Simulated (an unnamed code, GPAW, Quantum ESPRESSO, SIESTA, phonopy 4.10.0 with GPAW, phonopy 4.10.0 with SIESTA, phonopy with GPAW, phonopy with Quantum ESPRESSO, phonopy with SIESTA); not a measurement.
# TiPbS3 (Pm-3m): modes at Γ in several programs, part 2 of 2

Wanted: relaxed cell and Γ modes of TiPbS3 (Pm-3m), from more than one program.

Quantum ESPRESSO 7.5; DFT LDA, plane waves, GBRV ultrasoft pseudopotentials (first level; the others are named where they enter).

So far, highest optical zone-centre mode (no LO-TO term) (cm⁻¹): step 5 (from forces to phonons, Quantum ESPRESSO LDA (own cell)) 378.

The structure was built from a prototype and need not be the compound's stable phase.

### Step 7. Displaced cells, SIESTA LDA TZP (own cell)

Level of this step: DFT LDA, numerical atomic orbitals (TZP), PseudoDojo norm-conserving pseudopotentials converted to PSML (SIESTA).

forces.py

```python
import os
import numpy as np
from ase.io import read, write
from ase.units import Rydberg
from ase.calculators.siesta import Siesta
from ase.calculators.siesta.parameters import Species
from glob import glob

def calculator(label):
    return Siesta(label='siesta', directory=label, command='mpirun -n 4 siesta < PREFIX.fdf > PREFIX.out', xc='PW92', basis_set='TZP',
                  energy_shift=0.002 * Rydberg, mesh_cutoff=800 * Rydberg, spin='non-polarized', pseudo_path=os.path.abspath('pseudo'), symlink_pseudos=True,
                  species=[Species(symbol=e, basis_set='TZP', pseudopotential=e + '.psml') for e in ['Pb', 'Ti', 'S']],
                  fdf_arguments={'kgrid.MonkhorstPack': ['8 0 0 0.0', '0 8 0 0.0', '0 0 8 0.0'], 'SCF.DM.Tolerance': 1e-6, 'MaxSCFIterations': 200, 'SCF.MustConverge': True,
                                 'ElectronicTemperature': '0.1 eV', 'SCF.Mixer.Weight': 0.2, 'SCF.Mixer.History': 8, 'Diag.ParallelOverK': True,
                                 'Grid.CellSampling': ['0.5 0.5 0.0', '0.5 0.0 0.5', '0.0 0.5 0.5']})

forces = []
for name in sorted(glob('POSCAR-*')):
    atoms = read(name, format='vasp')
    atoms.calc = calculator(name.replace('POSCAR', 'disp'))
    forces.append(atoms.get_forces())
    print(name, 'energy', round(atoms.get_potential_energy(), 6), 'eV  largest force', round(float(abs(forces[-1]).max()), 5), 'eV/A', flush=True)
np.save('forces.npy', np.array(forces))
```

POSCAR

```
Pb Ti S 
 1.0000000000000000
     4.6820415999999998    0.0000000000000000    0.0000000000000000
     0.0000000000000000    4.6820415999999998    0.0000000000000000
     0.0000000000000000    0.0000000000000000    4.6820415999999998
 Pb  Ti  S  
   1   1   3
Direct
  0.0000000000000000  0.0000000000000000  0.0000000000000000
  0.5000000000000000  0.5000000000000000  0.5000000000000000
  0.5000000000000000  0.5000000000000000  0.0000000000000000
  0.5000000000000000  0.0000000000000000  0.5000000000000000
  0.0000000000000000  0.5000000000000000  0.5000000000000000
```

displace.py

```python
import phonopy
from phonopy.interface.calculator import read_crystal_structure, write_supercells_with_displacements

cell, info = read_crystal_structure('POSCAR', interface_mode='vasp')
ph = phonopy.Phonopy(cell, supercell_matrix=[1, 1, 1], primitive_matrix='P')
ph.generate_displacements(distance=0.01)
write_supercells_with_displacements('vasp', ph.supercell, ph.supercells_with_displacements)
ph.save('phonopy_disp.yaml')
print(len(ph.supercells_with_displacements), 'displaced supercells of', len(ph.supercell), 'atoms')
```

On the command line:

```sh
$ python displace.py
$ python forces.py
```

The program printed:

```text
POSCAR-001 energy -4432.646726 eV  largest force 0.01847 eV/A
POSCAR-002 energy -4432.646495 eV  largest force 0.06691 eV/A
POSCAR-003 energy -4432.646317 eV  largest force 0.08973 eV/A
```

Worked out from the results:

* net force left over, by displaced cell: 3.00e-5, 1.00e-4, 2.00e-4 eV/Å

The largest force components lie between 0.018 and 0.090 eV/Å.

### Step 8. From forces to phonons, SIESTA LDA TZP (own cell)

phonons.py

```python
import numpy as np
import phonopy

ph = phonopy.load('phonopy_disp.yaml', produce_fc=False, is_nac=False)
f = np.load('forces.npy')
ph.forces = f - f.mean(axis=1, keepdims=True)
ph.produce_force_constants()
ph.symmetrize_force_constants()
ph.run_qpoints([[0, 0, 0]])
print('THz', np.round(ph.qpoints.frequencies[0], 3))
ph.set_irreps([0, 0, 0], degeneracy_tolerance=0.05)
ph.show_irreps()
```

On the command line:

```sh
$ python phonons.py
```

The program printed:

```text
THz [-3.003 -3.003 -3.003 -2.008 -2.008 -2.008 -0.77  -0.77  -0.77  -0.
  0.     0.    11.225 11.225 11.225]

-------------------------------
  Irreducible representations
-------------------------------
q-point: [0. 0. 0.]
Point group: m-3m
Point group at q-point: m-3m

Original rotation matrices:

     1         2         3         4         5         6
 --------  --------  --------  --------  --------  --------
  1  0  0  -1  0  0   0 -1  0   0  1  0  -1  0  0   1  0  0
  0  1  0   0 -1  0   1  0  0  -1  0  0   0 -1  0   0  1  0
  0  0  1   0  0 -1   0  0  1   0  0 -1   0  0  1   0  0 -1

     7         8         9        10        11        12
 --------  --------  --------  --------  --------  --------
  0  1  0   0 -1  0   1  0  0  -1  0  0   0 -1  0   0  1  0
 -1  0  0   1  0  0   0 -1  0   0  1  0  -1  0  0   1  0  0
  0  0  1   0  0 -1   0  0 -1   0  0  1   0  0 -1   0  0  1

    13        14        15        16        17        18
 --------  --------  --------  --------  --------  --------
 -1  0  0   1  0  0   0  1  0   0 -1  0   0  0  1   0  0 -1
  0  1  0   0 -1  0   1  0  0  -1  0  0   1  0  0  -1  0  0
  0  0 -1   0  0  1   0  0 -1   0  0  1   0  1  0   0 -1  0

    19        20        21        22        23        24
 --------  --------  --------  --------  --------  --------
  0  0  1   0  0 -1   0  0  1   0  0 -1   0  0  1   0  0 -1
  0 -1  0   0  1  0  -1  0  0   1  0  0   0  1  0   0 -1  0
  1  0  0  -1  0  0   0 -1  0   0  1  0  -1  0  0   1  0  0

    25        26        27        28        29        30
 --------  --------  --------  --------  --------  --------
  0  0 -1   0  0  1   0  0 -1   0  0  1   0  0 -1   0  0  1
  1  0  0  -1  0  0   0 -1  0   0  1  0  -1  0  0   1  0  0
  0 -1  0   0  1  0  -1  0  0   1  0  0   0  1  0   0 -1  0

    31        32        33        34        35        36
 --------  --------  --------  --------  --------  --------
  0  0 -1   0  0  1   0  1  0   0 -1  0   1  0  0  -1  0  0
[...]
37        38        39        40        41        42
 --------  --------  --------  --------  --------  --------
[...]
43        44        45        46        47        48
 --------  --------  --------  --------  --------  --------
[...]
Transformation matrix:

 1.000  0.000  0.000
 0.000  1.000  0.000
 0.000  0.000  1.000

Rotation matrices after transformation matrix:

     E         i        C4        S4       C4^2       sgh
 --------  --------  --------  --------  --------  --------
[...]
C4        S4       C4^2       sgh       C2        sgd
 --------  --------  --------  --------  --------  --------
[...]
C4^2       sgh       C2        sgd       C3        S6
 --------  --------  --------  --------  --------  --------
[...]
C2        sgd       C3        S6        C4        S4
 --------  --------  --------  --------  --------  --------
[...]
C3        S6        C2        sgd       C3        S6
 --------  --------  --------  --------  --------  --------
[...]
C4        S4        C3        S6        C4        S4
 --------  --------  --------  --------  --------  --------
[...]
0  1  0   0 -1  0   0  0  1   0  0 -1   0  0  1   0  0 -1
  1  0  0  -1  0  0   1  0  0  -1  0  0   0 -1  0   0  1  0

    C3        S6        C2        sgd       C3        S6
 --------  --------  --------  --------  --------  --------
  0 -1  0   0  1  0  -1  0  0   1  0  0   0 -1  0   0  1  0
  0  0  1   0  0 -1   0  0  1   0  0 -1   0  0 -1   0  0  1
 -1  0  0   1  0  0   0  1  0   0 -1  0   1  0  0  -1  0  0

    C2        sgd       C3        S6        C4        S4
 --------  --------  --------  --------  --------  --------
 -1  0  0   1  0  0   0  1  0   0 -1  0   1  0  0  -1  0  0
  0  0 -1   0  0  1   0  0 -1   0  0  1   0  0 -1   0  0  1
  0 -1  0   0  1  0  -1  0  0   1  0  0   0  1  0   0 -1  0

Character table:

  1 (  -3.003): T1u
    ( 3,   0.0) ( 3, 180.0) ( 1,   0.0) ( 1, 180.0) ( 1, 180.0) ( 1,   0.0)
    ( 1,   0.0) ( 1, 180.0) ( 1, 180.0) ( 1,   0.0) ( 1, 180.0) ( 1,   0.0)
    ( 1, 180.0) ( 1,   0.0) ( 1, 180.0) ( 1,   0.0) ( 0,   0.0) ( 0,   0.0)
    ( 1, 180.0) ( 1,   0.0) ( 0,   0.0) ( 0,   0.0) ( 1,   0.0) ( 1, 180.0)
    ( 0,   0.0) ( 0,   0.0) ( 1, 180.0) ( 1,   0.0) ( 0,   0.0) ( 0,   0.0)
    ( 1,   0.0) ( 1, 180.0) ( 0,   0.0) ( 0,   0.0) ( 1,   0.0) ( 1, 180.0)
    ( 0,   0.0) ( 0,   0.0) ( 1, 180.0) ( 1,   0.0) ( 0,   0.0) ( 0,   0.0)
    ( 1, 180.0) ( 1,   0.0) ( 0,   0.0) ( 0,   0.0) ( 1,   0.0) ( 1, 180.0)

  4 (  -2.008): T2u
    ( 3,   0.0) ( 3, 180.0) ( 1, 180.0) ( 1,   0.0) ( 1, 180.0) ( 1,   0.0)
    ( 1, 180.0) ( 1,   0.0) ( 1, 180.0) ( 1,   0.0) ( 1,   0.0) ( 1, 180.0)
    ( 1, 180.0) ( 1,   0.0) ( 1,   0.0) ( 1, 180.0) ( 0,   0.0) ( 0,   0.0)
    ( 1,   0.0) ( 1, 180.0) ( 0,   0.0) ( 0,   0.0) ( 1, 180.0) ( 1,   0.0)
    ( 0,   0.0) ( 0,   0.0) ( 1,   0.0) ( 1, 180.0) ( 0,   0.0) ( 0,   0.0)
    ( 1, 180.0) ( 1,   0.0) ( 0,   0.0) ( 0,   0.0) ( 1, 180.0) ( 1,   0.0)
    ( 0,   0.0) ( 0,   0.0) ( 1,   0.0) ( 1, 180.0) ( 0,   0.0) ( 0,   0.0)
    ( 1,   0.0) ( 1, 180.0) ( 0,   0.0) ( 0,   0.0) ( 1, 180.0) ( 1,   0.0)

  7 (  -0.770): T1u
[...]
10 (  -0.000): T1u
[...]
13 (  11.225): T1u
    ( 3,   0.0) ( 3, 180.0) ( 1,   0.0) ( 1, 180.0) ( 1, 180.0) ( 1,   0.0)
    ( 1,   0.0) ( 1, 180.0) ( 1, 180.0) ( 1,   0.0) ( 1, 180.0) ( 1,   0.0)
    ( 1, 180.0) ( 1,   0.0) ( 1, 180.0) ( 1,   0.0) ( 0,   0.0) ( 0,   0.0)
    ( 1, 180.0) ( 1,   0.0) ( 0,   0.0) ( 0,   0.0) ( 1,   0.0) ( 1, 180.0)
    ( 0,   0.0) ( 0,   0.0) ( 1, 180.0) ( 1,   0.0) ( 0,   0.0) ( 0,   0.0)
    ( 1,   0.0) ( 1, 180.0) ( 0,   0.0) ( 0,   0.0) ( 1,   0.0) ( 1, 180.0)
    ( 0,   0.0) ( 0,   0.0) ( 1, 180.0) ( 1,   0.0) ( 0,   0.0) ( 0,   0.0)
    ( 1, 180.0) ( 1,   0.0) ( 0,   0.0) ( 0,   0.0) ( 1,   0.0) ( 1, 180.0)
```

Worked out from the results:

```yaml
highest_optical_zone_centre_mode_no_lo_to_term: 374.4 cm⁻¹
lowest_optical_zone_centre_mode: -100.2 cm⁻¹
```

No LO-TO term; unit eigenvectors of the mass-weighted matrix. The modes at Γ (shares of kinetic energy by element, %) (negative means imaginary):

```tsv
mode	frequency (cm⁻¹)	symmetry	Pb %	Ti %	S %
1	-100.2	T1u	23	2	75
2	-100.2	T1u	23	2	75
3	-100.2	T1u	23	2	75
4	-67.0	T2u	0	0	100
5	-67.0	T2u	0	0	100
6	-67.0	T2u	0	0	100
7	-25.7	T1u	18	70	12
8	-25.7	T1u	18	70	12
9	-25.7	T1u	18	70	12
10	0.0	T1u	59	14	27
11	0.0	T1u	59	14	27
12	0.0	T1u	59	14	27
13	374.4	T1u	0	14	86
14	374.4	T1u	0	14	86
15	374.4	T1u	0	14	86
```

The highest optical mode goes from 378 cm⁻¹ in the first level to 374 cm⁻¹, in a cell 1.3 % larger, which alone would push it that way.

### Step 9. Side by side: Quantum ESPRESSO LDA GBRV ultrasoft 40 (own cell) and SIESTA LDA TZP (own cell)

Both runs label their modes, so like is set beside like.

Worked out from the results:

* root-mean-square difference: 24.6 cm⁻¹
* largest difference: 49 cm⁻¹

Optical modes, paired by symmetry label. Frequencies side by side, by row:

```tsv
q (reciprocal lattice)	mode	Quantum ESPRESSO LDA GBRV ultrasoft 40 (own cell) (cm⁻¹)	SIESTA LDA TZP (own cell) (cm⁻¹)
0 0 0	1	-99.77	-100.2
0 0 0	2	-99.77	-100.2
0 0 0	3	-99.77	-100.2
0 0 0	4	-64.4	-67
0 0 0	5	-64.4	-67
0 0 0	6	-64.4	-67
0 0 0	10	23.31	-25.69
0 0 0	11	23.31	-25.69
0 0 0	12	23.31	-25.69
0 0 0	13	378.1	374.4
0 0 0	14	378.1	374.4
0 0 0	15	378.1	374.4
```

The largest difference on the solved modes is 49.0 cm⁻¹, 13 % of the first level's highest frequency, on a mode that goes from 23 to 26i cm⁻¹.

### Step 10. Forces on displaced atoms, GPAW LDA dzp

Atomic orbitals (dzp) on a grid make a smaller and less complete basis than plane waves.

This step: DFT LDA, scalar-relativistic, numerical atomic orbitals (dzp), GPAW PAW setups (GPAW 26.7.0).

forces.py

```python
import os
import numpy as np
from ase.io import read, write
from gpaw import GPAW, FermiDirac
from glob import glob
from ase.parallel import parprint, world

def calculator(label):
    return GPAW(mode='lcao', basis='dzp', h=0.14, xc='LDA', kpts={'size': (8, 8, 8), 'gamma': True},
                occupations=FermiDirac(0.1), convergence={'density': 1e-7}, maxiter=200, txt=label + '.txt')

forces = []
for name in sorted(glob('POSCAR-*')):
    atoms = read(name, format='vasp')
    atoms.calc = calculator(name.replace('POSCAR', 'disp'))
    forces.append(atoms.get_forces())
    parprint(name, 'energy', round(atoms.get_potential_energy(), 6), 'eV  largest force', round(float(abs(forces[-1]).max()), 5), 'eV/A', flush=True)
if world.rank == 0:
    np.save('forces.npy', np.array(forces))
```

POSCAR

```
Pb Ti S 
 1.0000000000000000
     4.6622694999999981    0.0000000000000000    0.0000000000000000
     0.0000000000000000    4.6622694999999981    0.0000000000000000
     0.0000000000000000    0.0000000000000000    4.6622694999999981
 Pb  Ti  S  
   1   1   3
Direct
  0.0000000000000000  0.0000000000000000  0.0000000000000000
  0.5000000000000000  0.5000000000000000  0.5000000000000000
  0.5000000000000000  0.5000000000000000  0.0000000000000000
  0.5000000000000000  0.0000000000000000  0.5000000000000000
  0.0000000000000000  0.5000000000000000  0.5000000000000000
```

displace.py is that of step 7.

On the command line:

```sh
$ python displace.py
$ mpirun -n 4 gpaw python forces.py
```

The program printed:

```text
POSCAR-001 energy -29.066207 eV  largest force 0.02954 eV/A
POSCAR-002 energy -29.065881 eV  largest force 0.07189 eV/A
POSCAR-003 energy -29.065597 eV  largest force 0.10554 eV/A
```

Numbers from this step:

* net force left over, by displaced cell: 0.01262, 6.00e-5, 0.01027 eV/Å

The largest force components lie between 0.030 and 0.11 eV/Å. The forces don't sum to zero: up to 0.013 eV/Å is left over, a ripple of the grid that the frequencies inherit.

### Step 11. Force constants by phonopy, GPAW LDA dzp

phonons.py is that of step 8.

On the command line:

```sh
$ python phonons.py
```

The program printed:

```text
THz [-2.866 -2.866 -2.866 -0.    -0.    -0.     0.977  0.977  0.977  2.77
  2.77   2.77  11.96  11.96  11.96 ]

-------------------------------
  Irreducible representations
-------------------------------
q-point: [0. 0. 0.]
Point group: m-3m
Point group at q-point: m-3m

Original rotation matrices:

     1         2         3         4         5         6
 --------  --------  --------  --------  --------  --------
  1  0  0  -1  0  0   0 -1  0   0  1  0  -1  0  0   1  0  0
  0  1  0   0 -1  0   1  0  0  -1  0  0   0 -1  0   0  1  0
  0  0  1   0  0 -1   0  0  1   0  0 -1   0  0  1   0  0 -1

     7         8         9        10        11        12
 --------  --------  --------  --------  --------  --------
[...]
13        14        15        16        17        18
 --------  --------  --------  --------  --------  --------
[...]
37        38        39        40        41        42
[...]
43        44        45        46        47        48
[...]
Transformation matrix:

 1.000  0.000  0.000
 0.000  1.000  0.000
[...]
C2        sgd       C3        S6        C4        S4
[...]
C3        S6        C2        sgd       C3        S6
[...]
C4        S4        C3        S6        C4        S4
[...]
C3        S6        C2        sgd       C3        S6
 --------  --------  --------  --------  --------  --------
[...]
C2        sgd       C3        S6        C4        S4
 --------  --------  --------  --------  --------  --------
[...]
0  0 -1   0  0  1   0  0 -1   0  0  1   0  0 -1   0  0  1
  0 -1  0   0  1  0  -1  0  0   1  0  0   0  1  0   0 -1  0

Character table:

  1 (  -2.866): T1u
    ( 3,   0.0) ( 3, 180.0) ( 1,   0.0) ( 1, 180.0) ( 1, 180.0) ( 1,   0.0)
    ( 1,   0.0) ( 1, 180.0) ( 1, 180.0) ( 1,   0.0) ( 1, 180.0) ( 1,   0.0)
    ( 1, 180.0) ( 1,   0.0) ( 1, 180.0) ( 1,   0.0) ( 0,   0.0) ( 0,   0.0)
[...]
4 (  -0.000): T1u
[...]
7 (   0.977): T1u
[...]
10 (   2.770): T2u
[...]
13 (  11.960): T1u
[...]
( 0,   0.0) ( 0,   0.0) ( 1, 180.0) ( 1,   0.0) ( 0,   0.0) ( 0,   0.0)
    ( 1, 180.0) ( 1,   0.0) ( 0,   0.0) ( 0,   0.0) ( 1,   0.0) ( 1, 180.0)
```

Numbers from this step:

| Item | Value |
| --- | --- |
| highest optical zone-centre mode (no LO-TO term) | 398.9 cm⁻¹ |
| lowest optical zone-centre mode | -95.6 cm⁻¹ |

No LO-TO term; unit eigenvectors of the mass-weighted matrix. Modes at Γ, with each element's share of the kinetic energy (negative means imaginary):

```tsv
mode	frequency (cm⁻¹)	symmetry	Pb %	Ti %	S %
1	-95.6	T1u	34	1	65
2	-95.6	T1u	34	1	65
3	-95.6	T1u	34	1	65
4	0.0	T1u	59	14	27
5	0.0	T1u	59	14	27
6	0.0	T1u	59	14	27
7	32.6	T1u	7	72	21
8	32.6	T1u	7	72	21
9	32.6	T1u	7	72	21
10	92.4	T2u	0	0	100
11	92.4	T2u	0	0	100
12	92.4	T2u	0	0	100
13	398.9	T1u	0	13	87
14	398.9	T1u	0	13	87
15	398.9	T1u	0	13	87
```

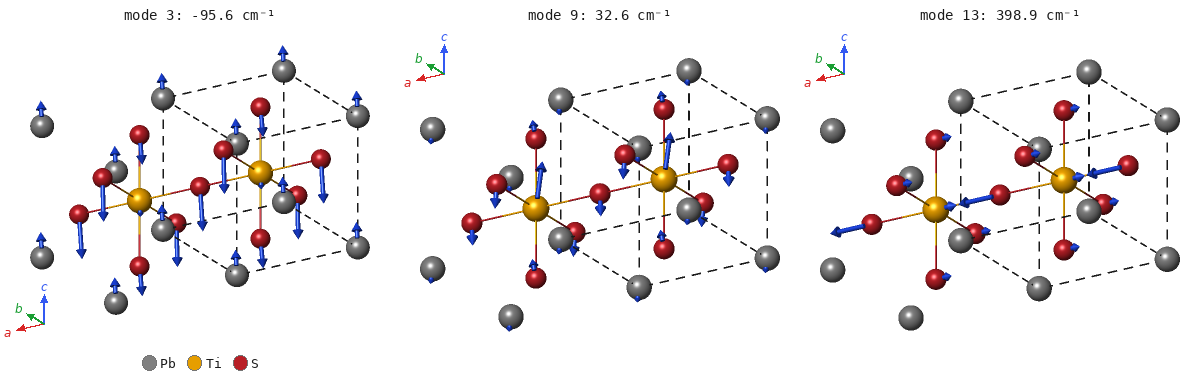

Displacement patterns of modes 3, 9 and 13 at Γ; arrows are exaggerated. 2×1×1 cells are drawn. Some periodic images of atoms are drawn too.

The highest optical mode goes from 378 cm⁻¹ in the first level to 399 cm⁻¹ in the same cell.

### Step 12. The two compared: Quantum ESPRESSO LDA GBRV ultrasoft 40 (own cell) and GPAW LDA dzp

Numbers from this step:

```yaml
root_mean_square_difference: 79.25 cm⁻¹
largest_difference: 156.8 cm⁻¹
```

Optical modes, paired by symmetry label. Frequencies side by side, by row:

```tsv
q (reciprocal lattice)	mode	Quantum ESPRESSO LDA GBRV ultrasoft 40 (own cell) (cm⁻¹)	GPAW LDA dzp (cm⁻¹)
0 0 0	1	-99.77	-95.6
0 0 0	2	-99.77	-95.6
0 0 0	3	-99.77	-95.6
0 0 0	4	-64.4	92.39
0 0 0	5	-64.4	92.39
0 0 0	6	-64.4	92.39
0 0 0	10	23.31	32.59
0 0 0	11	23.31	32.59
0 0 0	12	23.31	32.59
0 0 0	13	378.1	398.9
0 0 0	14	378.1	398.9
0 0 0	15	378.1	398.9
```

The largest difference on the solved modes is 156.8 cm⁻¹, 41 % of the first level's highest frequency, on a mode that goes from 64i to 92 cm⁻¹.

### Step 13. All levels side by side

Results are set side by side.

Optical modes at the zone centre, no LO-TO term. Levels:

```tsv
level	volume (Å³/atom)	highest (cm⁻¹)	median (cm⁻¹)	lowest optical (cm⁻¹)	imaginary modes
Quantum ESPRESSO LDA GBRV ultrasoft 40 (own cell)	20.27	378.1	-20.5	-99.8	6
SIESTA LDA TZP (own cell)	20.53	374.4	-46.3	-100.2	9
GPAW LDA dzp	20.27	398.9	62.5	-95.6	3
```

The highest mode spans 374.4 to 398.9 cm⁻¹ over the rows.

### Step 14. Summary of results

- space group after relaxation: Pm-3m
- highest and lowest optical mode, Quantum ESPRESSO LDA GBRV ultrasoft 40 (own cell): 378 and -100 cm⁻¹
- highest and lowest optical mode, SIESTA LDA TZP (own cell): 374 and -100 cm⁻¹
- highest and lowest optical mode, GPAW LDA dzp: 399 and -96 cm⁻¹
- highest optical zone-centre mode (no LO-TO term) (first level): 378.1 cm⁻¹

What this shows: With Quantum ESPRESSO LDA the optical modes of TiPbS3 at the zone centre run from 100i to 378 cm⁻¹, so the structure is a saddle point at this level. In the first level's cell, GPAW LDA dzp misses Quantum ESPRESSO LDA GBRV ultrasoft 40 by 21 % of its highest frequency (root mean square). Each in its own relaxed cell, SIESTA LDA TZP misses Quantum ESPRESSO LDA GBRV ultrasoft 40 by 6.5 % of its highest frequency (root mean square). SIESTA LDA TZP (own cell) and GPAW LDA dzp stand 23 % apart by the same measure. Imaginary modes count as negative numbers here; near zero a small change of the force constants moves a frequency far, so these shares overstate differences in soft modes and another measure could rank the levels otherwise. The forces of GPAW LDA dzp don't sum to zero, a ripple of the grid, which takes part in the differences above. Every level has imaginary modes at the zone centre, so this structure is a saddle point. These are harmonic frequencies at zero temperature: anharmonic shifts and linewidths and thermal expansion are left out. Spin-orbit coupling is left out, which can matter for the heavy elements here. In a metal the frequencies hang on the k mesh and the smearing, most of all near Kohn anomalies. The unnamed code's run uses PAW files made for PBE under another functional. The structure is a hypothetical one, built on a prototype. The electrons are smeared by 0.1 eV in the forces, which acts like an electron temperature; in a metal or semimetal, modes can move by several per cent with it and with the k mesh.

[Host names and launcher messages were left out of these logs when they were recorded.]

[Logs are printed without paths, hosts, clocks, repeated set-up lines and the standing remarks that a program may print on its own settings, such as how far it seeks lower states.]

[Hosts, paths, dates, database ids (printed as entryN), source tags and the programs' standing remarks are cut or masked in the printed files.]
